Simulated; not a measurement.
# C5H9B: single point in a Gaussian basis in Python

The task is a single point in a Gaussian basis, for C5H9B.

Program: an electronic-structure code through its Python package. Level of theory: PBE0/STO-3G. These are calculated values, not measurements.

### Step 1. Starting point

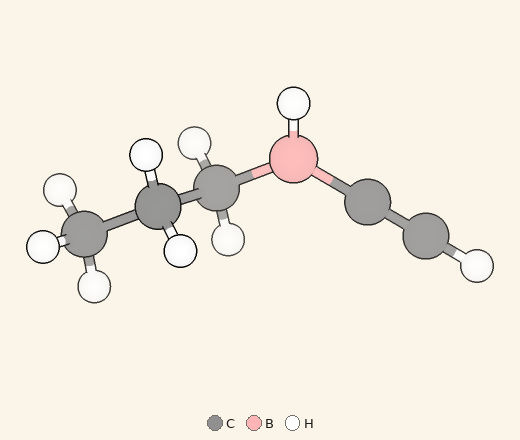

The structure that the script starts from, seen from a chosen angle (carbon grey, boron pink, hydrogen white).

The script holds or builds the structure itself.

### Step 2. The code

Input file run_energy.py:

```python
import dft
from ase import Atoms

atoms = Atoms(['C', 'C', 'B', 'C', 'C', 'C', 'H', 'H', 'H', 'H', 'H', 'H', 'H', 'H', 'H'], positions=[
    (3.6971, -0.4851, -0.0555),
    (2.6537, 0.0856, 0.1397),
    (1.3241, 0.8114, 0.3878),
    (0.016, 0.4114, -0.4327),
    (-1.0912, -0.0755, 0.507),
    (-2.3457, -0.4554, -0.2742),
    (4.6133, -0.9863, -0.227),
    (1.2717, 1.6725, 1.1951),
    (0.27, -0.3889, -1.1611),
    (-0.3305, 1.3053, -0.9941),
    (-1.3521, 0.7263, 1.2329),
    (-0.7407, -0.9658, 1.0747),
    (-2.7335, 0.4232, -0.8326),
    (-2.1215, -1.2752, -0.9896),
    (-3.1309, -0.8035, 0.4296),
])
system = dft.Crystal.molecule_from_ase(atoms)

model = (
    system.calculation()
    .basis(gaussian='STO-3G')
    .functional('pbe0')
)
trace = []
out = model.session().plan().execute(on_event=trace.append)
summary = out.report
for event in trace:
    if event['event'] == 'mean_field_evaluation' and event['data']['evaluation'] <= 25:
        print('pass {evaluation:3d}  E = {energy_ev:.6f} eV  gradient {gradient_ev:.1e}'.format(**event['data']))

print(f'E = {summary["free_energy_ev"]:.6f} eV = {summary["free_energy_ev"] / 27.211386246:.7f} Ha')
print('converged:', summary['converged'], ' doubts:', summary['published_state_doubts'] or 'none')

field = summary['mean_field']
print('<S^2> =', round(abs(field['state']['spin_squared']), 4), ' relativity:', field['relativity'])
print('passes:', field['passes'])
if 'symmetry' in field:
    print('occupied orbitals by irrep:', field['symmetry']['occupied'])
```

### Step 3. The run

Launch:

```
> python run_energy.py
```

The log of the run:

```text
pass   1  E = -5926.491795 eV  gradient 1.0e+01
pass   2  E = -5926.669418 eV  gradient 8.3e+00
pass   3  E = -5926.798279 eV  gradient 4.7e+00
pass   4  E = -5926.848826 eV  gradient 1.4e+00
pass   5  E = -5926.854458 eV  gradient 9.3e-02
pass   6  E = -5926.735803 eV  gradient 2.1e-01
pass   7  E = -5926.736009 eV  gradient 2.1e-02
pass   8  E = -5926.736011 eV  gradient 7.0e-03
pass   9  E = -5926.736011 eV  gradient 1.2e-03
pass  10  E = -5926.736010 eV  gradient 1.3e-03
pass  11  E = -5926.736010 eV  gradient 4.4e-04
pass  12  E = -5926.736010 eV  gradient 7.7e-05
pass  13  E = -5926.736010 eV  gradient 1.2e-05
pass  14  E = -5926.736010 eV  gradient 1.2e-05
E = -5926.736032 eV = -217.8035319 Ha
converged: True  doubts: none
<S^2> = 0.0  relativity: none
passes: {'evaluations': 13, 'products': 10}
occupied orbitals by irrep: [{'A': 22}, {'A': 22}]
```

It took 3.1 s on 1 thread of Intel Xeon Platinum 8259CL at 2.50GHz (Skylake/Cascade Lake), shared host; peak memory 0.18 GiB.

Lines on the test bed's own set-up are left out of the output.

### Step 4. The run's own record

From the engine's report, whether the script printed it or not:

| item | value |
| --- | --- |
| SCF cycles in all | 14 |
| orbitals | 39 |
| total energy (eV) | -5926.73603 |

### Step 5. Results

| quantity | value |
| --- | --- |
| total energy | -5926.7360 eV |

The run converged in 14 cycles with 39 orbitals. Caveats:
- The geometry is a force-field or estimated start, not a minimum of this method, and the basis set is short of its limit.
- Early passes use coarser integrals and grids, so their energies can't be compared with the last.
